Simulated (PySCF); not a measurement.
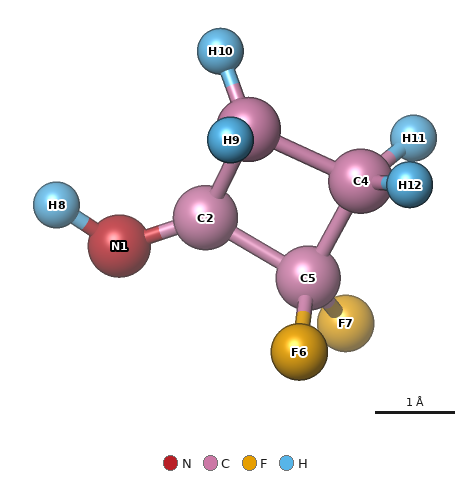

Fig. 1: The input geometry of run A (ball-and-stick view, seen at a tilt; atoms are numbered from 1 in the order of the input). Bond lengths as drawn: C–C 1.50 to 1.60 Å, C–F 1.31 to 1.34 Å, C–H 1.08 to 1.15 Å, C–N 1.21 Å and H–N 0.99 Å.

**What a change does: NMR shielding calculation on C4H5F2N**

System: C4H5F2N.
Method of run A: GIAO PBE0/pcSseg-1 NMR shielding, non-relativistic, gas phase (PySCF 2.14.0).

The geometry comes from this level: GFN2-xTB, MD frame at 250 fs, 600 K. Text and figures count atoms from 1; the logs count them from 0 in places.

Input file, run A:
```
{"job": {"kind": "nmr", "xc": "PBE0", "basis": "pcSseg-1", "pop": false}, "charge": 0, "multiplicity": 1}
N      0.732000     1.042700    -1.125400
C      0.013300     0.568400    -0.279700
C      0.150500    -0.502500     0.767200
C     -1.331500    -0.106200     1.214100
C     -1.245900     1.132500     0.361200
F     -0.897800     2.199700     1.086600
F     -2.270900     1.481100    -0.372500
H      1.646200     0.684800    -1.262800
H      0.828800    -0.188500     1.608300
H      0.548100    -1.456900     0.439800
H     -2.111100    -0.836700     0.984500
H     -1.428500    -0.024600     2.358200
```

The first line tells a small driver script what to run in PySCF; the rest is the geometry in Å.

Launched with:
```bash
OMP_NUM_THREADS=1 python <driver script> task.json out
```

Hardware: 1 CPU thread, shared host.

Output (run A):
```
coarse grid: 10680 points
cycle   1  E = -409.1801566099  dE =  1.271e+00  |g| = 7.350e-01  |ddm| = 3.230e+00
cycle   2  E = -409.0719637309  dE =  1.082e-01  |g| = 1.096e+00  |ddm| = 1.281e+00
cycle   3  E = -409.2726125305  dE = -2.006e-01  |g| = 1.433e-01  |ddm| = 8.048e-01
cycle   4  E = -409.2768429471  dE = -4.230e-03  |g| = 5.204e-02  |ddm| = 1.407e-01
cycle   5  E = -409.2773824449  dE = -5.395e-04  |g| = 1.307e-02  |ddm| = 4.964e-02
cycle   6  E = -409.2774140270  dE = -3.158e-05  |g| = 3.523e-03  |ddm| = 1.368e-02
cycle   7  E = -409.2774165183  dE = -2.491e-06  |g| = 5.514e-04  |ddm| = 3.089e-03
final grid: 105896 points
cycle   8  E = -409.3302774211  dE = -3.392e-05  |g| = 7.061e-03  |ddm| = 2.612e-02
cycle   9  E = -409.3302708881  dE =  6.533e-06  |g| = 9.419e-03  |ddm| = 1.353e-02
cycle  10  E = -409.3302883830  dE = -1.749e-05  |g| = 9.590e-04  |ddm| = 7.035e-03
cycle  11  E = -409.3302885260  dE = -1.430e-07  |g| = 2.816e-04  |ddm| = 8.614e-04
cycle  12  E = -409.3302885384  dE = -1.240e-08  |g| = 1.451e-04  |ddm| = 3.026e-04
cycle  13  E = -409.3302885427  dE = -4.304e-09  |g| = 1.628e-05  |ddm| = 1.158e-04
cycle  14  E = -409.3302885427  dE = -4.900e-11  |g| = 6.384e-06  |ddm| = 1.744e-05
converged SCF energy = -409.3302885427

GIAO shielding tensors (ppm)
atom      isotropic    diamagn.    paramagn.     s11        s22        s33       span
  0 N      -90.081     323.036    -413.117   -454.624    -51.552    235.932    690.556
  1 C       11.862     252.424    -240.562    -87.333     25.164     97.755    185.088
  2 C      152.842     251.794     -98.952    139.185    145.443    173.897     34.711
  3 C      150.100     251.307    -101.207    132.425    143.664    174.211     41.786
  4 C       68.627     246.205    -177.578     48.481     77.043     80.358     31.877
  5 F      299.147     471.407    -172.260    225.638    332.418    339.384    113.746
  6 F      306.738     469.077    -162.339    243.162    322.007    355.046    111.883
  7 H       19.807      34.031     -14.224      8.652     25.044     25.724     17.072
  8 H       28.319      29.745      -1.426     24.837     26.954     33.166      8.329
  9 H       29.371      30.602      -1.232     26.477     27.042     34.592      8.115
 10 H       28.598      28.947      -0.349     25.826     26.777     33.192      7.366
 11 H       27.644      26.805       0.839     24.762     25.523     32.646      7.884
```

For run B the input was changed thus:
```diff
-N      0.732000     1.042700    -1.125400
-C      0.013300     0.568400    -0.279700
-C      0.150500    -0.502500     0.767200
-C     -1.331500    -0.106200     1.214100
-C     -1.245900     1.132500     0.361200
-F     -0.897800     2.199700     1.086600
-F     -2.270900     1.481100    -0.372500
-H      1.646200     0.684800    -1.262800
-H      0.828800    -0.188500     1.608300
-H      0.548100    -1.456900     0.439800
-H     -2.111100    -0.836700     0.984500
-H     -1.428500    -0.024600     2.358200
+N      0.658500     1.279700     0.156500
+C     -0.163300     0.340700     0.223600
+C     -0.256200    -1.228300     0.074700
+C     -1.495600    -1.193500     1.012700
+C     -1.691200     0.308900     0.649600
+F     -2.205800     1.121600     1.589200
+F     -2.458100     0.618200    -0.448200
+H      1.586700     1.144000    -0.075400
+H      0.657600    -1.590700     0.502300
+H     -0.467400    -1.596600    -0.943000
+H     -2.302400    -1.903800     0.638000
+H     -1.295600    -1.428800     2.057200
```

What does this change do to the results?

With the same method and basis, run B lies 1.3 kcal/mol lower. The LUMO goes from −0.84 to −0.94 eV. The dipole moment goes from 3.72 to 4.01 D. Of all shieldings, the largest change is that of F6, by −31.1 ppm. The number of SCF iterations is the same.

Output (run B):
```
coarse grid: 10680 points
cycle   1  E = -409.1638915110  dE =  9.864e-01  |g| = 7.820e-01  |ddm| = 3.158e+00
cycle   2  E = -408.9790664728  dE =  1.848e-01  |g| = 1.303e+00  |ddm| = 1.346e+00
cycle   3  E = -409.2707106970  dE = -2.916e-01  |g| = 1.583e-01  |ddm| = 8.947e-01
cycle   4  E = -409.2757248577  dE = -5.014e-03  |g| = 6.547e-02  |ddm| = 1.563e-01
cycle   5  E = -409.2765850989  dE = -8.602e-04  |g| = 1.649e-02  |ddm| = 6.030e-02
cycle   6  E = -409.2766387133  dE = -5.361e-05  |g| = 3.851e-03  |ddm| = 1.627e-02
cycle   7  E = -409.2766416763  dE = -2.963e-06  |g| = 9.048e-04  |ddm| = 3.481e-03
final grid: 105896 points
cycle   8  E = -409.3322938516  dE = -3.754e-05  |g| = 7.745e-03  |ddm| = 2.694e-02
cycle   9  E = -409.3322844290  dE =  9.423e-06  |g| = 1.087e-02  |ddm| = 1.384e-02
cycle  10  E = -409.3323063943  dE = -2.197e-05  |g| = 1.130e-03  |ddm| = 7.428e-03
cycle  11  E = -409.3323065938  dE = -1.995e-07  |g| = 3.988e-04  |ddm| = 1.030e-03
cycle  12  E = -409.3323066212  dE = -2.739e-08  |g| = 1.881e-04  |ddm| = 4.075e-04
cycle  13  E = -409.3323066286  dE = -7.415e-09  |g| = 2.383e-05  |ddm| = 1.410e-04
cycle  14  E = -409.3323066287  dE = -1.036e-10  |g| = 1.012e-05  |ddm| = 2.556e-05
converged SCF energy = -409.3323066287

GIAO shielding tensors (ppm)
atom      isotropic    diamagn.    paramagn.     s11        s22        s33       span
  0 N      -78.392     323.124    -401.516   -436.421    -47.803    249.049    685.469
  1 C        1.346     251.490    -250.145    -96.327     18.798     81.566    177.892
  2 C      146.184     253.097    -106.913    124.765    145.358    168.431     43.666
  3 C      150.761     253.916    -103.155    136.563    143.926    171.795     35.232
  4 C       50.463     244.748    -194.285     30.509     51.808     69.073     38.565
  5 F      268.077     469.510    -201.433    202.239    281.151    320.841    118.602
  6 F      293.272     472.634    -179.363    203.988    330.994    344.834    140.846
  7 H       19.463      35.204     -15.742      7.527     25.230     25.632     18.104
  8 H       29.580      31.369      -1.789     26.325     28.055     34.361      8.036
  9 H       28.352      29.956      -1.603     25.413     26.460     33.184      7.771
 10 H       27.981      26.582       1.400     25.093     25.889     32.961      7.868
 11 H       28.825      29.068      -0.243     25.782     27.015     33.678      7.896
```

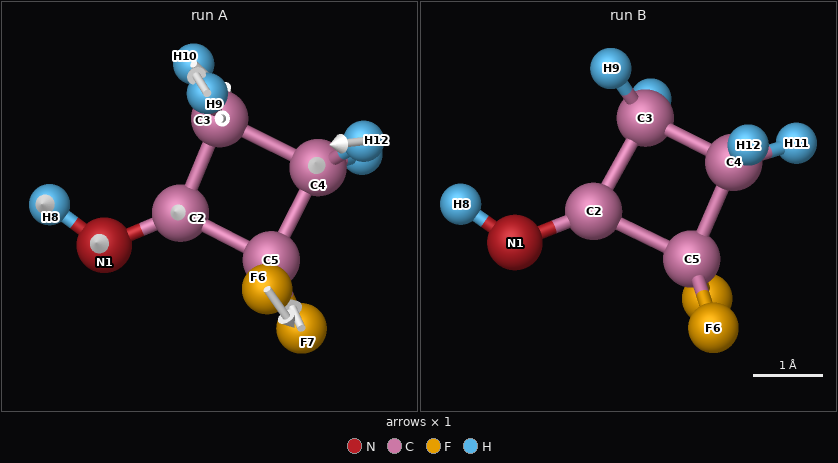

Fig. 2: The two input geometries at one scale (ball-and-stick view, seen at a tilt). The white arrows on the first give the shifts of the atoms after the best rigid fit, at true length. The atom that moves furthest after the best rigid fit is H10 (1.02 Å). Largest moves by element: H 1.02 Å, F 0.84 Å, N 0.59 Å, C 0.33 Å. Among the contacts that change: C2–C3 1.504 → 1.579 Å, C5–F7 1.308 → 1.374 Å, C2–C5 1.521 → 1.586 Å, C4–H12 1.151 → 1.089 Å.

The two runs side by side:

| quantity | run A | run B |
| --- | --- | --- |
| outcome | converged | converged |
| total energy (hartree) | −409.330289 | −409.332307 |
| HOMO (eV) | −7.43 | −7.46 |
| LUMO (eV) | −0.84 | −0.94 |
| dipole moment (D) | 3.72 | 4.01 |
| shielding of N1 (ppm) | −90.1 | −78.4 |
| shielding of C2 (ppm) | 11.9 | 1.3 |
| shielding of C3 (ppm) | 152.8 | 146.2 |
| shielding of C5 (ppm) | 68.6 | 50.5 |
| shielding of F6 (ppm) | 299.1 | 268.1 |
| shielding of F7 (ppm) | 306.7 | 293.3 |
| shielding of H9 (ppm) | 28.3 | 29.6 |
| SCF iterations | 14 | 14 |
| basis functions | 144 | 144 |
| wall time (shared host) | 11 s | 14 s |

Hardware for the timed runs behind this: one thread of Intel Xeon Platinum 8581C. The machines were shared with other jobs.
